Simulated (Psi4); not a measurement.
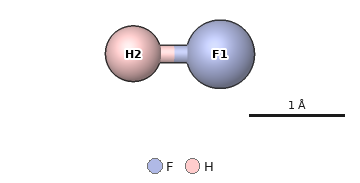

Fig. 1: The structure (ball-and-stick view, seen on its broad side; atoms are numbered from 1 in the order of the input).

# Run report: HF, excited-state calculation (part 1 of 3)

The run: excited-state calculation of HF. Method and program: EOM-CCSD/6-311++G(2d,2p), UHF (Psi4 1.11).

The geometry comes from this level: PBE0-D4/def2-TZVP.

## Input (run.py)
```python
import psi4

psi4.set_memory('1600 MB')
psi4.set_num_threads(1)
psi4.set_output_file('psi4.out', False)

m = psi4.geometry("""
0 1
F
H 1 0.919961
units angstrom
symmetry c1
""")

psi4.set_options({
    'basis': '6-311++G(2d,2p)',
    'reference': 'uhf',
    'scf_type': 'pk',
    'roots_per_irrep': [2],
    'df_basis_mp2': 'cc-pvtz-ri',
})

E, wfn = psi4.properties("eom-ccsd", properties=['oscillator_strength'], molecule=m, return_wfn=True)
print(f'total energy {E:.8f} hartree = {E * 27.211386:.5f} eV')
```

Machine: 1 thread of AMD EPYC (Zen 3), 176 GiB of memory available, shared host.

Command:
```bash
python run.py
```

## The program's output
```
Psi4 1.11 release

    Primary   basis highest AM E, G, H:  7, 6, 3
    Auxiliary basis highest AM E, G, H:  7, 7, 4
    Onebody   basis highest AM E, G, H:  -, -, -
    Solid Harmonics ordering:            Gaussian

   => Loading Basis Set <=

    Name: 6-311++G(2D,2P)
    Role: ORBITAL
    Keyword: BASIS

         ---------------------------------------------------------
                                   SCF
                              UHF Reference
                        1 Threads,   1525 MiB Core
         ---------------------------------------------------------

  ==> Geometry <==

    Molecular point group: c1
    Full point group: C_inf_v

    Geometry (in Angstrom), charge = 0, multiplicity = 1:

       Center              X                  Y                   Z               Mass
    ------------   -----------------  -----------------  -----------------  -----------------
         F            0.000000000000     0.000000000000    -0.046343554389    18.998403162730
         H            0.000000000000     0.000000000000     0.873617445611     1.007825032230

  Running in c1 symmetry.

  Rotational constants: A = ************  B =     20.81233  C =     20.81233 [cm^-1]
  Rotational constants: A = ************  B = 623937.86647  C = 623937.86647 [MHz]
  Nuclear repulsion =    5.176953040433236

  Charge       = 0
  Multiplicity = 1
  Electrons    = 10
  Nalpha       = 5
  Nbeta        = 5

  ==> Algorithm <==

  SCF Algorithm Type is PK.
  DIIS enabled.
  MOM disabled.
  Fractional occupation disabled.
  Guess Type is SAD.
  Energy threshold   = 1.00e-10
  Density threshold  = 1.00e-10
  Integral threshold = 1.00e-12

  ==> Primary Basis <==

  Basis Set: 6-311++G(2D,2P)
    Blend: 6-311++G(2D,2P)
    Number of shells: 17
    Number of basis functions: 37
    Number of Cartesian functions: 39
    Spherical Harmonics?: true
    Max angular momentum: 2

  ==> Integral Setup <==

  Using in-core PK algorithm.
   Calculation information:
      Number of atoms:                   2
      Number of AO shells:              17
      Number of primitives:             28
      Number of atomic orbitals:        39
      Number of basis functions:        37

      Integral cutoff                 1.00e-12
      Number of threads:                 1

  Performing in-core PK
  Using 494912 doubles for integral storage.
  We computed 11781 shell quartets total.
  Whereas there are 11781 unique shell quartets.

  ==> DiskJK: Disk-Based J/K Matrices <==

    J tasked:                  Yes
    K tasked:                  Yes
    wK tasked:                  No
    Memory [MiB]:             1144
    Schwarz Cutoff:          1E-12

  Minimum eigenvalue in the overlap matrix is 5.1852403226E-03.
  Reciprocal condition number of the overlap matrix is 1.1078030243E-03.
    Using symmetric orthogonalization.

  ==> Pre-Iterations <==

  SCF Guess: Superposition of Atomic Densities via on-the-fly atomic UHF (no occupation information).

   -------------------------
    Irrep   Nso     Nmo
   -------------------------
     A         37      37
   -------------------------
    Total      37      37
   -------------------------

  ==> Iterations <==

                        Total Energy        Delta E     RMS |[F,P]|

   @UHF iter SAD:   -99.60977100563490   -9.96098e+01   0.00000e+00
   @UHF iter   1:  -100.01489679149188   -4.05126e-01   9.10918e-03 ADIIS/DIIS
   @UHF iter   2:  -100.04249358477756   -2.75968e-02   6.00688e-03 ADIIS/DIIS
   @UHF iter   3:  -100.05474809014183   -1.22545e-02   4.90106e-04 ADIIS/DIIS
   @UHF iter   4:  -100.05494804044477   -1.99950e-04   1.30629e-04 ADIIS/DIIS
   @UHF iter   5:  -100.05496821641262   -2.01760e-05   3.03757e-05 DIIS
   @UHF iter   6:  -100.05496973157963   -1.51517e-06   5.28333e-06 DIIS
   @UHF iter   7:  -100.05496977987774   -4.82981e-08   5.26268e-07 DIIS
   @UHF iter   8:  -100.05496978019299   -3.15254e-10   5.56591e-08 DIIS
   @UHF iter   9:  -100.05496978019565   -2.65743e-12   4.53650e-09 DIIS
   @UHF iter  10:  -100.05496978019588   -2.27374e-13   3.11070e-10 DIIS
   @UHF iter  11:  -100.05496978019585    2.84217e-14   3.90875e-11 DIIS
  Energy and wave function converged.

  ==> Post-Iterations <==

   @Spin Contamination Metric:   5.329070518E-15
   @S^2 Expected:                0.000000000E+00
   @S^2 Observed:                5.329070518E-15
   @S   Expected:                0.000000000E+00
   @S   Observed:                0.000000000E+00

    Orbital Energies [Eh]
    ---------------------

    Alpha Occupied:

       1A    -26.299769     2A     -1.602173     3A     -0.769439
       4A     -0.650676     5A     -0.650676

    Alpha Virtual:

       6A      0.043069     7A      0.209178     8A      0.299332
       9A      0.299332    10A      0.307648    11A      0.408840
      12A      0.646711    13A      0.868261    14A      0.868261
      15A      1.299308    16A      1.534736    17A      1.534736
      18A      1.634315    19A      2.021996    20A      2.304992
      21A      2.304992    22A      2.443554    23A      2.562689
      24A      2.562689    25A      3.556188    26A      4.099790
      27A      4.099790    28A      4.802806    29A      6.900378
      30A      6.900378    31A      7.592923    32A      9.678146
      33A      9.678146    34A      9.841279    35A      9.841279
      36A     10.317242    37A     68.749318

    Beta Occupied:

       1A    -26.299769     2A     -1.602173     3A     -0.769439
       4A     -0.650676     5A     -0.650676

    Beta Virtual:

       6A      0.043069     7A      0.209178     8A      0.299332
       9A      0.299332    10A      0.307648    11A      0.408840
      12A      0.646711    13A      0.868261    14A      0.868261
      15A      1.299308    16A      1.534736    17A      1.534736
      18A      1.634315    19A      2.021996    20A      2.304992
      21A      2.304992    22A      2.443554    23A      2.562689
      24A      2.562689    25A      3.556188    26A      4.099790
      27A      4.099790    28A      4.802806    29A      6.900378
      30A      6.900378    31A      7.592923    32A      9.678146
      33A      9.678146    34A      9.841279    35A      9.841279
      36A     10.317242    37A     68.749318

    Final Occupation by Irrep:
              A
    DOCC [     5 ]
    SOCC [     0 ]
    NA   [     5 ]
    NB   [     5 ]

  @UHF Final Energy:  -100.05496978019585

   => Energetics <=

    Nuclear Repulsion Energy =              5.1769530404332356
    One-Electron Energy =                -150.5183786564479647
    Two-Electron Energy =                  45.2864558358188845
    Total Energy =                       -100.0549697801958473

  UHF NO Occupations:
  HONO-2 :    3  A 2.0000000
  HONO-1 :    4  A 2.0000000
  HONO-0 :    5  A 2.0000000
  LUNO+0 :    6  A 0.0000000
  LUNO+1 :    7  A 0.0000000
  LUNO+2 :    8  A 0.0000000
  LUNO+3 :    9  A 0.0000000

Computation Completed

Properties will be evaluated at   0.000000,   0.000000,   0.000000 [a0]

Properties computed using the SCF density matrix

 Multipole Moments:

 ------------------------------------------------------------------------------------
     Multipole            Electronic (a.u.)      Nuclear  (a.u.)        Total (a.u.)
 ------------------------------------------------------------------------------------

 L = 1.  Multiply by 2.5417464519 to convert [e a0] to [Debye]
 Dipole X            :         -0.0000000            0.0000000           -0.0000000
 Dipole Y            :          0.0000000            0.0000000            0.0000000
 Dipole Z            :         -0.0814336            0.8627081            0.7812744
 Magnitude           :                                                    0.7812744

 ------------------------------------------------------------------------------------

	total time  =          0 seconds =       0.00 minutes
 MINTS: Wrapper to libmints.

   Calculation information:
      Number of threads:                 1
      Number of atoms:                   2
      Number of AO shells:              17
      Number of SO shells:              17
      Number of primitives:             28
      Number of atomic orbitals:        39
      Number of basis functions:        37

      Number of irreps:                  1
      Integral cutoff                 1.00e-12
      Number of functions per irrep: [  37 ]

 OEINTS: Overlap, kinetic, potential, dipole, and quadrupole integrals
         stored in file 35.

      Computing two-electron integrals...done
      Computed 54334 non-zero two-electron integrals.
        Stored in file 33.

	Wfn Parameters:
	--------------------
	Wavefunction         = EOM_CCSD
	Number of irreps     = 1
	Number of MOs        = 37
	Number of active MOs = 37
	AO-Basis             = NONE
	Semicanonical        = false
	Reference            = UHF
	Print Level          = 1

	IRREP	# MOs	# FZDC	# DOCC	# SOCC	# VIRT	# FZVR
	-----	-----	------	------	------	------	------
	 A	   37	    0	    5	    0	    32	    0
	Transforming integrals...
	IWL integrals will be deleted.
	(OO|OO)...
	Presorting SO-basis two-electron integrals.
	Sorting File: SO Ints (nn|nn) nbuckets = 1
	Constructing frozen core operators
	Starting AA/AB first half-transformation.
	Sorting AA/AB half-transformed integrals.
	Starting BB first half-transformation.
	Sorting BB half-transformed integrals.
	First half integral transformation complete.
	Starting AA second half-transformation.
	Starting AB second half-transformation.
	Starting BB second half-transformation.
	Two-electron integral transformation complete.
	(OO|OV)...
	Starting AA second half-transformation.
	Starting AB second half-transformation.
	Starting BB second half-transformation.
	Two-electron integral transformation complete.
	(OO|VV)...
	Starting AA second half-transformation.
	Starting AB second half-transformation.
	Starting BB second half-transformation.
	Two-electron integral transformation complete.
	(OV|OO)...
	Starting AA/AB first half-transformation.
	Sorting AA/AB half-transformed integrals.
	Starting BB first half-transformation.
	Sorting BB half-transformed integrals.
	First half integral transformation complete.
	Starting AA second half-transformation.
	Starting AB second half-transformation.
	Starting BB second half-transformation.
	Two-electron integral transformation complete.
	(OV|OV)...
	Starting AA second half-transformation.
	Starting AB second half-transformation.
	Starting BB second half-transformation.
	Two-electron integral transformation complete.
	(OV|VV)...
	Starting AA second half-transformation.
	Starting AB second half-transformation.
	Starting BB second half-transformation.
	Two-electron integral transformation complete.
	(VV|OO)...
	Starting AA/AB first half-transformation.
	Sorting AA/AB half-transformed integrals.
	Starting BB first half-transformation.
	Sorting BB half-transformed integrals.
	First half integral transformation complete.
	Starting AA second half-transformation.
	Starting AB second half-transformation.
	Starting BB second half-transformation.
	Two-electron integral transformation complete.
	(VV|OV)...
	Starting AA second half-transformation.
	Starting AB second half-transformation.
	Starting BB second half-transformation.
	Two-electron integral transformation complete.
	(VV|VV)...
	Starting AA second half-transformation.
	Starting AB second half-transformation.
	Starting BB second half-transformation.
	Two-electron integral transformation complete.
	Frozen core energy     =      0.00000000000000

	Size of irrep 0 of <AB|CD> integrals:      0.246 (MW) /      1.968 (MB)
	Total:                                     0.246 (MW) /      1.968 (MB)

	Size of irrep 0 of <ab|cd> integrals:      0.246 (MW) /      1.968 (MB)
	Total:                                     0.246 (MW) /      1.968 (MB)

	Size of irrep 0 of <Ab|Cd> integrals:      1.049 (MW) /      8.389 (MB)
	Total:                                     1.049 (MW) /      8.389 (MB)

	Size of irrep 0 of <IA|BC> integrals:      0.164 (MW) /      1.311 (MB)
	Total:                                     0.164 (MW) /      1.311 (MB)

	Size of irrep 0 of <ia|bc> integrals:      0.164 (MW) /      1.311 (MB)
	Total:                                     0.164 (MW) /      1.311 (MB)

	Size of irrep 0 of <Ia|Bc> integrals:      0.164 (MW) /      1.311 (MB)
	Total:                                     0.164 (MW) /      1.311 (MB)

	Size of irrep 0 of <iA|bC> integrals:      0.164 (MW) /      1.311 (MB)
	Total:                                     0.164 (MW) /      1.311 (MB)

	Size of irrep 0 of tIjAb amplitudes:       0.026 (MW) /      0.205 (MB)
	Total:                                     0.026 (MW) /      0.205 (MB)

	Nuclear Rep. energy          =      5.17695304043324
	SCF energy                   =   -100.05496978019585
	One-electron energy          =   -150.51837865937011
	Two-electron (AA) energy     =      8.71670049444714
	Two-electron (BB) energy     =      8.71670049444714
	Two-electron (AB) energy     =     27.85305484984685
	Two-electron energy          =     45.28645583874113
	Reference energy             =   -100.05496978019576

	total time  =          1 seconds =       0.02 minutes
            **************************
            *                        *
            *        CCENERGY        *
            *                        *
            **************************

    Nuclear Rep. energy (wfn)     =    5.176953040433236
    SCF energy          (wfn)     = -100.054969780195847
    Reference energy    (file100) = -100.054969780195762
```

Run time: the Psi4 run behind this (2 atoms in its input) took 9.6 s on one thread of AMD EPYC 7R43 (Zen 3). The machine was shared with other jobs, which can slow a run.
